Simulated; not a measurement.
CH₆BN: molecular dynamics (part 1 of 2)

The run: molecular dynamics of CH₆BN. Method and program: RKS B3LYP-D4/def2-SVP.

One setting was made poor on purpose. It belongs to a series of runs on one base structure; here: dynamics from the start. Figures and captions count atoms from 1; the log counts them from 0 in places.

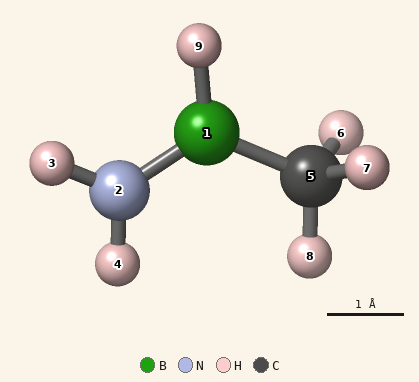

Figure 1. The input geometry (ball-and-stick view, seen at a tilt; atoms are numbered from 1 in the order of the input). Bond lengths as drawn: B–C 1.58 Å, B–H 1.21 Å, B–N 1.40 Å, C–H 1.10 Å and H–N 1.01 Å.

**Results in brief**

- outcome: finished
- mean temperature over the second half: 3913 K
- trajectory: 40 steps, 100 fs
- ensemble: nvt_langevin
- temperature in the input: 300.0 K
- time step: 2.5 fs
- potential energy (last step): −3287.6164 eV
- mean-field energy (last step): −3287.4873 eV
- largest force (length of the vector) (last step): 3.340 eV/Å
- hardware: 1 thread of Arm Neoverse V1, 24 GiB of memory available, shared host
- wall time: 85 s
- peak memory: 0.12 GiB

**Remarks**

A deliberately poor setting: time step. So short a trajectory is not equilibrated. The logged temperature at the start can lie below the typed one, since it is counted over all degrees of freedom. The temperature stays far from the 300 K of the thermostat over the second half: the run isn't equilibrated. The integration failed: the conserved energy drifts or the temperature runs away, so the later frames and the averages aren't results; the time step is too long for this system.

**Input**
```yaml
crystal:
  periodic: [false, false, false]
  atoms:
    - { symbol: B, position_ang: [0.041298, -0.119353, 0.075884] }
    - { symbol: "N", position_ang: [-0.012182, 0.083172, 1.455761] }
    - { symbol: H, position_ang: [-0.865732, 0.003188, 1.995355] }
    - { symbol: H, position_ang: [0.798984, 0.324448, 2.015363] }
    - { symbol: C, position_ang: [1.380458, 0.008751, -0.746866] }
    - { symbol: H, position_ang: [1.596571, -0.938421, -1.272981] }
    - { symbol: H, position_ang: [1.269455, 0.769003, -1.54073] }
    - { symbol: H, position_ang: [2.265352, 0.272729, -0.143219] }
    - { symbol: H, position_ang: [-0.999603, -0.403618, -0.479368] }
basis:
  gaussian: { orbitals: def2-SVP }
hamiltonian:
  xc: b3lyp
  dispersion: d4
md:
  timestep: 2.5
  n_steps: 40
  ensemble: nvt_langevin
  temperature: 300.0
  initial_velocities: maxwell_boltzmann
  seed: 840948
  friction: 0.05
```

Launched with:
```bash
dft run input.yaml --threads 1 --pin off --max-ram 2048MiB --backend cpu --events-out ev --progress --plain --runs-dir out
```

**The program's output**
```
Engine: dft, aarch64-unknown-linux-gnu
Functional definition: B3LYP
  parameter a0 = 0.2
  parameter ax = 0.72
  parameter ac = 0.81
  exchange = (1 - a0 - ax)*slater_x + ax*b88_x + a0*exact_x
  correlation = (1 - ac)*vwn_rpa_c + ac*lyp_c
818 factors; integrals over basis functions are off by at most 3.4e-4 eV
mean field evaluation 1: about -3291.6003 eV, gradient 6.3e1 eV
mean field evaluation 2: about -3284.8157 eV, gradient 8.1e1 eV
mean field evaluation 4: about -3300.3276 eV, gradient 3.7e0 eV
mean field evaluation 8: about -3300.3603 eV, gradient 2.8e-2 eV
mean field -3300.36025271 eV, -121.2860022224 hartree, gradient 1.1e-5 eV, S^2 0.000000; 0 other end points of the search recorded, 0 dependent functions left out
the calculation of the forces begins
reference -3300.36047257 eV, -121.2860103023 hartree; 12, 12 occupied and 60, 60 virtual orbitals, 818 factors
md step     0: t =     0.00 fs  T =   266.7 K  F+E_penalty+E_count = -3300.52738786 eV  E_kin = 0.310224 eV  (23 SCF iters)
these checks for a lower state are left out or cut short: starts, cluster_reference, orbital_swaps, neighbouring_geometries, increment
818 factors; integrals over basis functions are off by at most 3.1e-4 eV
mean field evaluation 16: about -3300.1526 eV, gradient 5.4e-2 eV
mean field -3300.15298093 eV, -121.2783851252 hartree, gradient 6.6e-5 eV, S^2 0.000000; 0 other end points of the search recorded, 0 dependent functions left out
[... from here on the field's lines of each further geometry are left out, up to the last ...]
md step     1: t =     2.50 fs  T =   153.7 K  F+E_penalty+E_count = -3300.32126108 eV  E_kin = 0.178793 eV  (23 SCF iters, 7 dispersion substeps)
md step     2: t =     5.00 fs  T =   163.7 K  F+E_penalty+E_count = -3300.34587566 eV  E_kin = 0.190463 eV  (24 SCF iters, 7 dispersion substeps)
md step     3: t =     7.50 fs  T =   145.9 K  F+E_penalty+E_count = -3300.31000483 eV  E_kin = 0.169722 eV  (24 SCF iters, 7 dispersion substeps)
md step     4: t =    10.00 fs  T =   192.9 K  F+E_penalty+E_count = -3300.34350334 eV  E_kin = 0.224415 eV  (23 SCF iters, 7 dispersion substeps)
md step     5: t =    12.50 fs  T =   226.2 K  F+E_penalty+E_count = -3300.25232943 eV  E_kin = 0.263134 eV  (26 SCF iters, 7 dispersion substeps)
md step     6: t =    15.00 fs  T =   269.0 K  F+E_penalty+E_count = -3300.35528405 eV  E_kin = 0.312894 eV  (24 SCF iters, 7 dispersion substeps)
md step     7: t =    17.50 fs  T =   171.7 K  F+E_penalty+E_count = -3300.16767210 eV  E_kin = 0.199793 eV  (27 SCF iters, 7 dispersion substeps)
md step     8: t =    20.00 fs  T =   201.8 K  F+E_penalty+E_count = -3300.22426811 eV  E_kin = 0.234759 eV  (26 SCF iters, 7 dispersion substeps)
md step     9: t =    22.50 fs  T =   259.4 K  F+E_penalty+E_count = -3300.34191045 eV  E_kin = 0.301801 eV  (23 SCF iters, 7 dispersion substeps)
md step    10: t =    25.00 fs  T =   251.1 K  F+E_penalty+E_count = -3300.05148194 eV  E_kin = 0.292121 eV  (27 SCF iters, 7 dispersion substeps)
md step    11: t =    27.50 fs  T =   250.1 K  F+E_penalty+E_count = -3299.80215800 eV  E_kin = 0.290995 eV  (26 SCF iters, 7 dispersion substeps)
md step    12: t =    30.00 fs  T =   386.1 K  F+E_penalty+E_count = -3299.96642374 eV  E_kin = 0.449201 eV  (27 SCF iters, 7 dispersion substeps)
md step    13: t =    32.50 fs  T =   372.5 K  F+E_penalty+E_count = -3299.61849563 eV  E_kin = 0.433343 eV  (27 SCF iters, 7 dispersion substeps)
md step    14: t =    35.00 fs  T =   596.5 K  F+E_penalty+E_count = -3299.17054912 eV  E_kin = 0.693966 eV  (28 SCF iters, 7 dispersion substeps)
md step    15: t =    37.50 fs  T =   429.4 K  F+E_penalty+E_count = -3298.77298716 eV  E_kin = 0.499483 eV  (27 SCF iters, 7 dispersion substeps)
md step    16: t =    40.00 fs  T =   959.9 K  F+E_penalty+E_count = -3300.05715636 eV  E_kin = 1.116691 eV  (28 SCF iters, 7 dispersion substeps)
md step    17: t =    42.50 fs  T =  4323.4 K  F+E_penalty+E_count = -3296.56992832 eV  E_kin = 5.029619 eV  (24 SCF iters, 11 dispersion substeps)
md step    18: t =    45.00 fs  T = 16186.0 K  F+E_penalty+E_count = -3294.30940118 eV  E_kin = 18.829866 eV  (58 SCF iters, 27 dispersion substeps)
md step    19: t =    47.50 fs  T = 11278.0 K  F+E_penalty+E_count = -3292.66690112 eV  E_kin = 13.120158 eV  (32 SCF iters, 49 dispersion substeps)
md step    20: t =    50.00 fs  T =  8523.5 K  F+E_penalty+E_count = -3292.41521732 eV  E_kin = 9.915715 eV  (34 SCF iters, 49 dispersion substeps)
md step    21: t =    52.50 fs  T =  6951.8 K  F+E_penalty+E_count = -3292.59381047 eV  E_kin = 8.087302 eV  (31 SCF iters, 49 dispersion substeps)
md step    22: t =    55.00 fs  T =  5067.5 K  F+E_penalty+E_count = -3292.33298416 eV  E_kin = 5.895189 eV  (31 SCF iters, 49 dispersion substeps)
md step    23: t =    57.50 fs  T =  3953.6 K  F+E_penalty+E_count = -3292.32978840 eV  E_kin = 4.599350 eV  (33 SCF iters, 49 dispersion substeps)
md step    24: t =    60.00 fs  T =  3258.4 K  F+E_penalty+E_count = -3292.27390610 eV  E_kin = 3.790573 eV  (33 SCF iters, 49 dispersion substeps)
md step    25: t =    62.50 fs  T =  2547.1 K  F+E_penalty+E_count = -3292.12264924 eV  E_kin = 2.963146 eV  (32 SCF iters, 49 dispersion substeps)
md step    26: t =    65.00 fs  T =  2100.0 K  F+E_penalty+E_count = -3292.42825581 eV  E_kin = 2.442996 eV  (33 SCF iters, 49 dispersion substeps)
md step    27: t =    67.50 fs  T =  1951.2 K  F+E_penalty+E_count = -3292.27620963 eV  E_kin = 2.269909 eV  (33 SCF iters, 49 dispersion substeps)
md step    28: t =    70.00 fs  T =  1428.3 K  F+E_penalty+E_count = -3292.40673128 eV  E_kin = 1.661577 eV  (33 SCF iters, 49 dispersion substeps)
md step    29: t =    72.50 fs  T =  1268.3 K  F+E_penalty+E_count = -3292.46372982 eV  E_kin = 1.475415 eV  (33 SCF iters, 49 dispersion substeps)
md step    30: t =    75.00 fs  T =  1007.5 K  F+E_penalty+E_count = -3292.30753910 eV  E_kin = 1.172047 eV  (33 SCF iters, 49 dispersion substeps)
md step    31: t =    77.50 fs  T =   850.1 K  F+E_penalty+E_count = -3292.15754380 eV  E_kin = 0.989012 eV  (35 SCF iters, 49 dispersion substeps)
md step    32: t =    80.00 fs  T =   846.1 K  F+E_penalty+E_count = -3292.45213398 eV  E_kin = 0.984304 eV  (60 SCF iters, 49 dispersion substeps)
md step    33: t =    82.50 fs  T =   665.1 K  F+E_penalty+E_count = -3292.00724408 eV  E_kin = 0.773714 eV  (38 SCF iters, 47 dispersion substeps)
md step    34: t =    85.00 fs  T =   727.1 K  F+E_penalty+E_count = -3291.76079249 eV  E_kin = 0.845827 eV  (34 SCF iters, 47 dispersion substeps)
md step    35: t =    87.50 fs  T =   497.0 K  F+E_penalty+E_count = -3291.42240664 eV  E_kin = 0.578132 eV  (34 SCF iters, 47 dispersion substeps)
md step    36: t =    90.00 fs  T =  1103.9 K  F+E_penalty+E_count = -3292.57174413 eV  E_kin = 1.284238 eV  (34 SCF iters, 47 dispersion substeps)
md step    37: t =    92.50 fs  T =  3895.5 K  F+E_penalty+E_count = -3289.62947490 eV  E_kin = 4.531801 eV  (34 SCF iters, 47 dispersion substeps)
md step    38: t =    95.00 fs  T = 15098.9 K  F+E_penalty+E_count = -3287.69211663 eV  E_kin = 17.565191 eV  (87 SCF iters, 47 dispersion substeps)
md step    39: t =    97.50 fs  T = 11521.9 K  F+E_penalty+E_count = -3287.47624110 eV  E_kin = 13.403851 eV  (40 SCF iters, 47 dispersion substeps)
the calculation of the forces begins
reference -3287.48732337 eV, -120.8129307949 hartree; 12, 12 occupied and 60, 60 virtual orbitals, 808 factors
808 factors; integrals over basis functions are off by at most 2.9e-4 eV
mean field -3287.48687316 eV, -120.8129142501 hartree, gradient 7.3e-6 eV, S^2 0.000000; 1 other end points of the search recorded, 0 dependent functions left out
the calculation of the forces begins
reference -3287.48732337 eV, -120.8129307949 hartree; 12, 12 occupied and 60, 60 virtual orbitals, 808 factors
md step    40: t =   100.00 fs  T =  8901.9 K  F+E_penalty+E_count = -3287.61598881 eV  E_kin = 10.355911 eV  (77 SCF iters, 47 dispersion substeps)
```

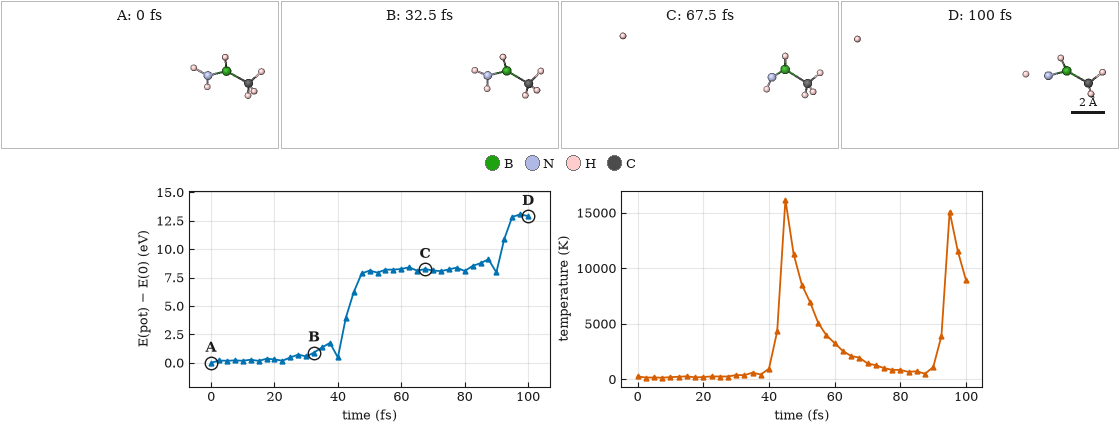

Figure 2. Frames of the molecular dynamics (ball-and-stick, seen at a tilt) above the curves, on which the letters mark them. The trajectory kept here has 41 frames over 100 fs. The temperature starts at 267 K, ranges from 146 to 16186 K and averages 3913 K over the second half. The potential energy ends 12.911 eV above its first value. After an unweighted best fit of the last frame on the first, the root-mean-square displacement is 3.77 Å, and H3 has moved furthest (10.02 Å).

```
Total energy: -3287.61643902 eV, -120.8176757074 hartree
Atom 0 at     0.517495    -0.152613    -0.195919 Å, force     2.108844     1.120445    -0.790179 eV/Å
Atom 1 at     0.182634     0.151828     0.993576 Å, force    -1.298486    -0.119145     2.091066 eV/Å
Atom 2 at   -10.306063     0.181584     7.584030 Å, force     0.008185    -0.000723    -0.001545 eV/Å
Atom 3 at     2.530027    -0.953587     5.166133 Å, force    -0.009303     0.001192    -0.000443 eV/Å
Atom 4 at     1.708896     0.373918    -1.023938 Å, force     3.134498    -1.153896     0.022583 eV/Å
Atom 5 at     2.097876    -0.386133    -1.732527 Å, force    -0.134833     0.035034     0.177559 eV/Å
Atom 6 at     1.426395     1.184825    -1.621795 Å, force    -0.947759     1.628370    -1.218738 eV/Å
Atom 7 at     2.638062     0.765685    -0.467813 Å, force    -1.426828    -0.722205    -0.175471 eV/Å
Atom 8 at    -0.485720    -0.676861    -0.494418 Å, force    -1.434317    -0.789073    -0.104832 eV/Å
Dipole moment:     0.236610    -0.044771    -0.436426 e Å
```

**Trajectory as extended XYZ (Å, eV, eV/Å), 23 of the 41 frames kept, from step=0 to step=40**
```
9
Properties=species:S:1:pos:R:3:forces:R:3 step=0 time_fs=0.0 energy=-3300.52739 temperature=266.7
B     0.0413   -0.1194    0.0759   -0.0011  -0.0010   0.0011
N    -0.0122    0.0832    1.4558    0.0002   0.0001  -0.0020
H    -0.8657    0.0032    1.9954   -0.0005   0.0006   0.0009
H     0.7990    0.3244    2.0154    0.0007  -0.0002   0.0003
C     1.3805    0.0088   -0.7469   -0.0007  -0.0007  -0.0020
H     1.5966   -0.9384   -1.2730    0.0005  -0.0003   0.0002
H     1.2695    0.7690   -1.5407    0.0008   0.0012   0.0001
H     2.2654    0.2727   -0.1432    0.0005   0.0005   0.0011
H    -0.9996   -0.4036   -0.4794   -0.0005  -0.0002   0.0003
9
Properties=species:S:1:pos:R:3:forces:R:3 step=2 time_fs=5.0 energy=-3300.34588 temperature=163.7
B     0.0535   -0.0992    0.0450   -0.8732   0.0647   1.1870
N    -0.0115    0.0724    1.4412   -0.2260   0.0198   0.5311
H    -0.8579   -0.0180    2.0464    1.0470   0.1305  -0.8696
H     0.8482    0.3028    1.9534   -0.5292  -0.1343  -0.0124
C     1.3857    0.0179   -0.7258    0.2252   0.5057  -0.4781
H     1.5200   -0.9745   -1.2494    0.5546   0.8905   0.3443
H     1.2758    0.8285   -1.4832   -0.0539  -0.5091  -0.1497
H     2.2081    0.4058   -0.0785    0.0549  -0.8559  -0.2963
H    -0.9888   -0.3524   -0.4953   -0.1994  -0.1119  -0.2563
9
Properties=species:S:1:pos:R:3:forces:R:3 step=4 time_fs=10.0 energy=-3300.34350 temperature=192.9
B     0.0638   -0.0608    0.0422   -1.8455  -0.3369   1.0897
N    -0.0033    0.0788    1.4485    1.7435   0.1331  -2.9574
H    -0.7776   -0.0594    1.9984   -2.3579  -0.3377   1.5491
H     0.8409    0.2467    1.9399    0.8628   0.2101   0.8160
C     1.3861    0.0439   -0.7191    0.4866   0.2556   0.3313
H     1.5477   -0.8968   -1.2500    0.3728  -0.2601  -0.1653
H     1.3055    0.8263   -1.4639    0.0435   0.4439  -0.6155
H     2.2133    0.3079   -0.0384    0.2432  -0.2489  -0.2260
H    -1.0050   -0.3196   -0.5291    0.4510   0.1410   0.1782
9
Properties=species:S:1:pos:R:3:forces:R:3 step=5 time_fs=12.5 energy=-3300.25233 temperature=226.2
B     0.0587   -0.0545    0.0462   -0.8576  -0.2113   0.6579
N     0.0078    0.0905    1.4421   -1.8164  -0.7318   0.9320
H    -0.8694   -0.1375    2.0382    2.1857   0.6948  -1.3825
H     0.8748    0.2090    1.9616   -0.2747   0.0120   0.2382
C     1.3919    0.0489   -0.7215   -0.7883   1.5522   0.4158
H     1.6058   -0.8396   -1.2167    0.3231  -2.1593  -1.3803
H     1.3267    0.8357   -1.4784    0.1855   0.2643  -0.2039
H     2.2083    0.2062   -0.0571    1.2019   0.5644   0.7325
H    -0.9732   -0.2939   -0.5350   -0.1592   0.0146  -0.0098
```
